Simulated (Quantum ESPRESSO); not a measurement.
# Band gap under strain: 1T-PtSSe monolayer

Runs of 1T-PtSSe monolayer, by vdW-DF-cx in Quantum ESPRESSO; each point is a run of its own. Spin–orbit coupling is left out.

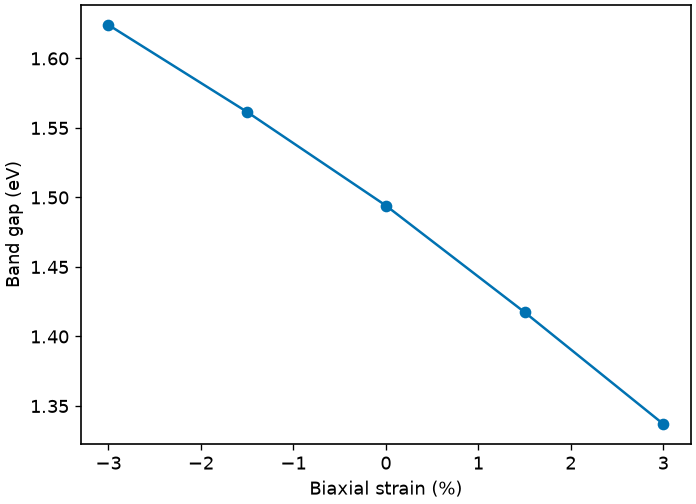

The gap is 1.49 eV in the starting cell, from which the strain counts, 1.62 eV at −3 % and 1.34 eV at +3 %. Among these cells the one at −1.5 % has the lowest energy, so the starting cell isn't quite the equilibrium of this functional. The gaps are taken between the mesh's k-points, so a finer mesh can make them a little smaller.

Values given without a source come from calculations.

Cost of the run (Quantum ESPRESSO, whole script of 5 runs, vdW-DF-cx, PtSeS, k-mesh 12×12×1, cutoff 40 Ry): 8.6 min of wall time on 2 MPI ranks of Arm Neoverse V2, shared host.

[This study's Quantum ESPRESSO runs used version 7.5.]
